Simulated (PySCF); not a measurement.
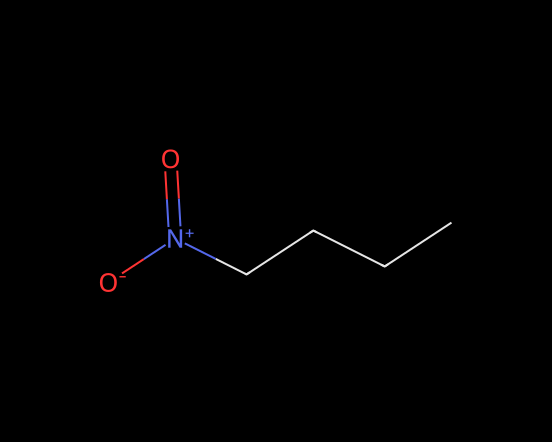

Transcribe the drawing into SMILES.

Answer. CCCC[N+](=O)[O-]

What is the molecular formula?

Answer. C4H9NO2.

An optimisation with PBE0-D3(BJ)/def2-SVP gave a structure of which point group?

Answer. C1. Other conformers may differ.

The parts below concern this one geometry. Atoms keep their numbers from picture to picture. Computed geometry: PBE0-D3(BJ)/def2-SVP optimisation. No frequency run is at hand to confirm it as a minimum.

### Dipole moment

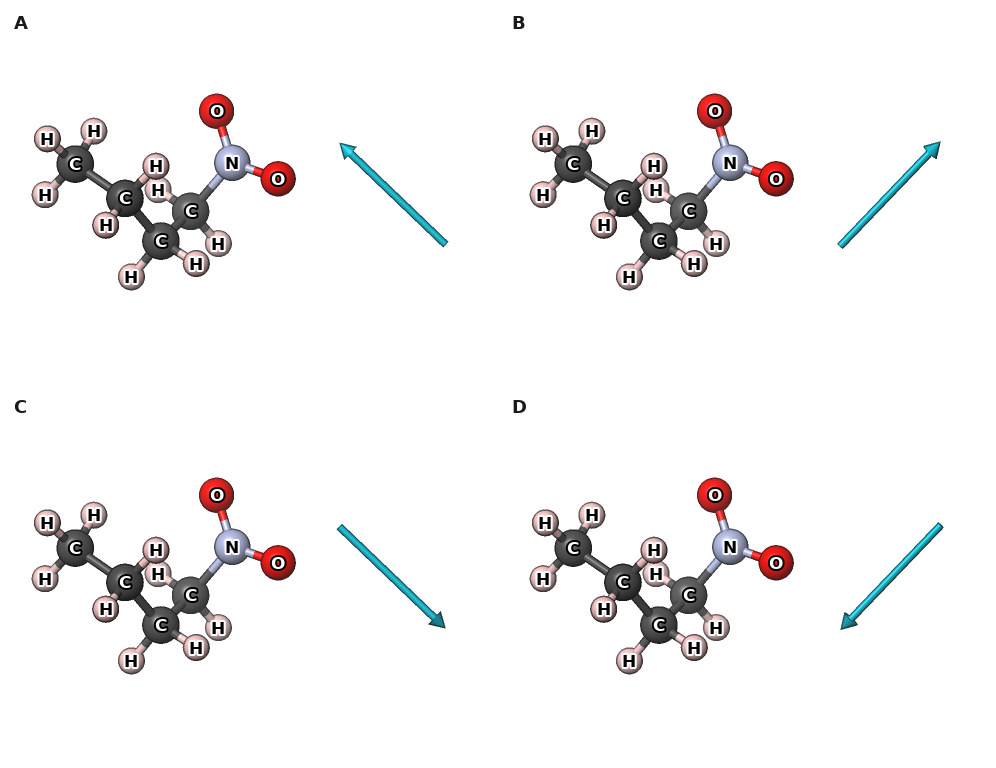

The same molecule four times, each with an arrow. No frequency run is at hand to confirm it as a minimum. Properties computed with PBE0/def2-TZVP, gas phase (PySCF 2.14.0).

Which arrow points along the dipole moment, from the negative to the positive end?

Answer. D. The dipole moment is 3.61 D.

### Bond orders

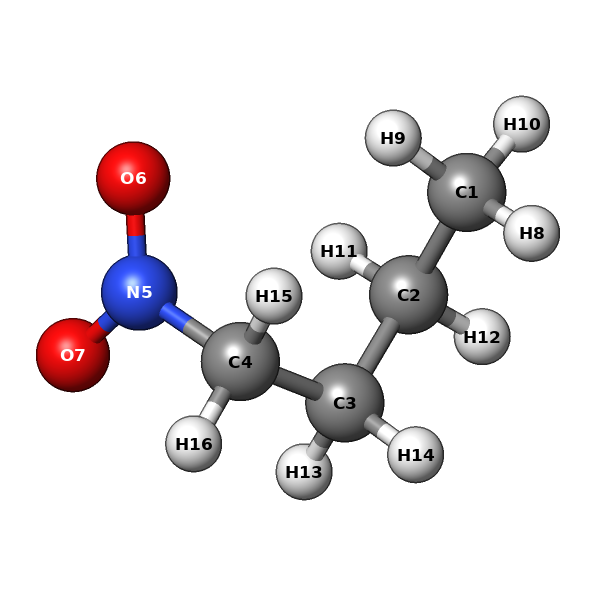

Every bond is drawn as one stick. No frequency run is at hand to confirm it as a minimum. Computed with PBE0/def2-SVP (PySCF 2.14.0).

Which bond between heavy atoms has the lowest Mayer bond order?

Answer. C4–N5, 0.84, at 1.494 Å.

List the Mayer bond orders of C1–C2, C2–C3, C3–C4, C4–N5, N5–O6, N5–O7 (bonds between heavy atoms, one of each equivalent set).

| bond | Mayer order | length (Å) |
| --- | --- | --- |
| C1–C2 | 1.08 | 1.521 |
| C2–C3 | 1.07 | 1.526 |
| C3–C4 | 1.07 | 1.521 |
| C4–N5 | 0.84 | 1.494 |
| N5–O6 | 1.54 | 1.210 |
| N5–O7 | 1.54 | 1.209 |

### NMR shielding

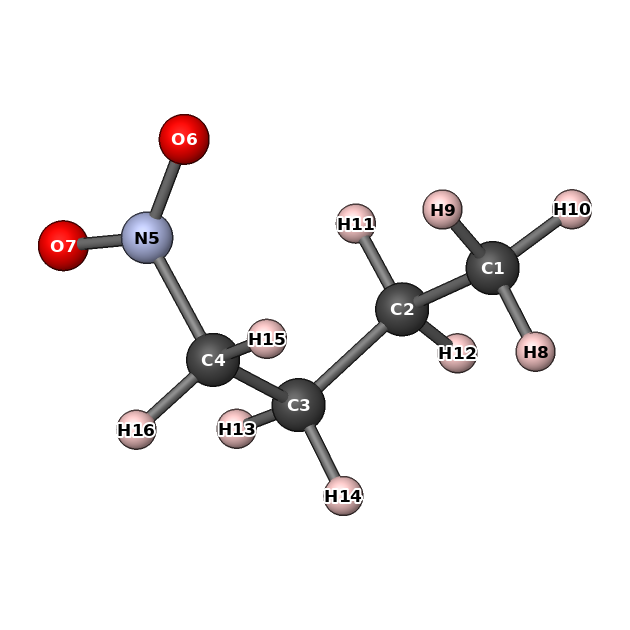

The questions are on isotropic NMR shieldings of the O atoms. No frequency run is at hand to confirm it as a minimum. Properties computed with GIAO PBE0/pcSseg-0 NMR shielding, non-relativistic, gas phase (PySCF 2.14.0).

List the isotropic NMR shieldings of the O atoms.

| atom | σ (ppm) |
| --- | --- |
| O6 | −452.4 |
| O7 | −423.5 |

Wall time of the runs with 16 atoms in the input: PBE0/pcSseg-0 NMR shielding, 11 s; PBE0/def2-SVP NMR shielding, 22 s; PBE0/def2-TZVP NMR shielding, 64 s; PBE0-D3(BJ)/def2-SVP geometry optimisation, 87 s. They ran on one thread of Arm Neoverse N1. Each time covers all that its run computed. The hosts were shared with other jobs.
